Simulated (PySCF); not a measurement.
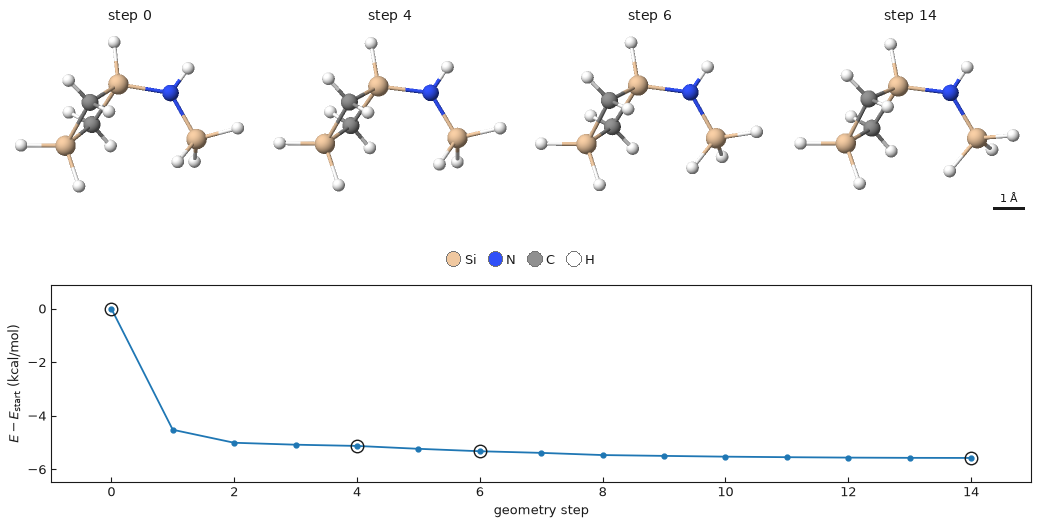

Frames of a relaxation of C2H11NSi3, marked on the history of the run. The picture is a ball-and-stick view, seen face on.

The start comes from GFN2-xTB. Its atoms were then displaced at random by about 0.01 Å.

Level of theory: PBE0-D3(BJ)/def2-SVP geometry optimisation, gas phase (PySCF 2.14.0, density-fitted response routines). 

What happens along the run?

The atom that moves furthest after the best rigid fit is an H atom (0.87 Å). Largest moves by element: H 0.87 Å, Si 0.16 Å, C 0.14 Å, N 0.03 Å. Near-neighbour distances that change, for instance: H–Si 1.449 → 1.498 Å, C–H 1.072 → 1.101 Å, H–Si 1.471 → 1.496 Å, C–H 1.126 → 1.102 Å. Among the angles between lasting bonds that change: N–Si–H 105.3° → 109.8°, H–Si–H 112.1° → 107.6°, C–Si–H 117.6° → 113.2°. Among other motions, torsion angles change about N–Si by about 20°. Over 14 geometry steps the energy falls by 5.57 kcal/mol. From step 0 to 4: an H atom moves most (0.11 Å), energy −5.12 kcal/mol. From step 4 to 6: an H atom moves most (0.42 Å), energy −0.20 kcal/mol. From step 6 to 14: an H atom moves most (0.43 Å), energy −0.25 kcal/mol.

Time and hardware: the PBE0-D3(BJ)/def2-SVP geometry optimisation behind this (17 atoms in its input) took 4.3 min (wall time) on one thread of Arm Neoverse N1, with a peak memory of 0.62 GiB. The host was shared with other jobs, which can slow a run.
